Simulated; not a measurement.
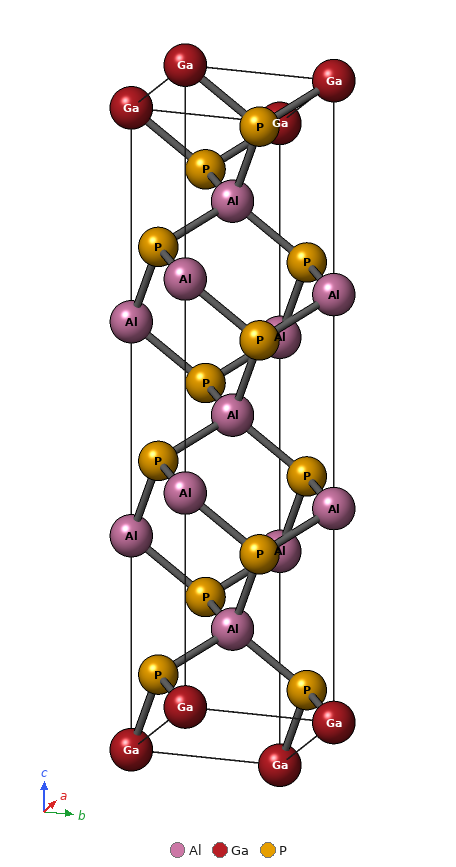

Drawn in the ball-and-stick manner and seen from a general direction. One conventional unit cell is framed, with atoms on its boundary repeated.

Al₅GaP₆, space group P-4m2 (No. 115), a = 3.89 Å, b = 3.89 Å, c = 16.52 Å, α = 90.00°, β = 90.00°, γ = 90.00°.

Method used: DFT PBE, scalar-relativistic, plane waves, PAW. It ran with an energy cutoff of 420 eV, k-points on an 8×8×2 grid, Gaussian smearing of 0.02 eV, no spin polarisation.

Classify it as metallic or gapped, with the value.

Answer. A semiconductor at this level, with a gap of 1.62 eV on the k-mesh (the true edges may lie between mesh points, so the gap can be somewhat smaller).

Its origin is a structure type filled with these elements by a generator (whether the compound takes this form wasn't checked). Earlier steps of the study, as a rule a relaxation of our own, may have changed the cell and positions, so they can lie some per cent off the listed ones. A calculation with the program used it as input.

Run time: a run of the calculation behind this (12 atoms in its input, 3 SCF iterations) needed 16 s (wall time) on 4 threads of Arm Neoverse V2, with a peak memory of 0.66 GiB. The host was shared with other jobs. The program was a development build.
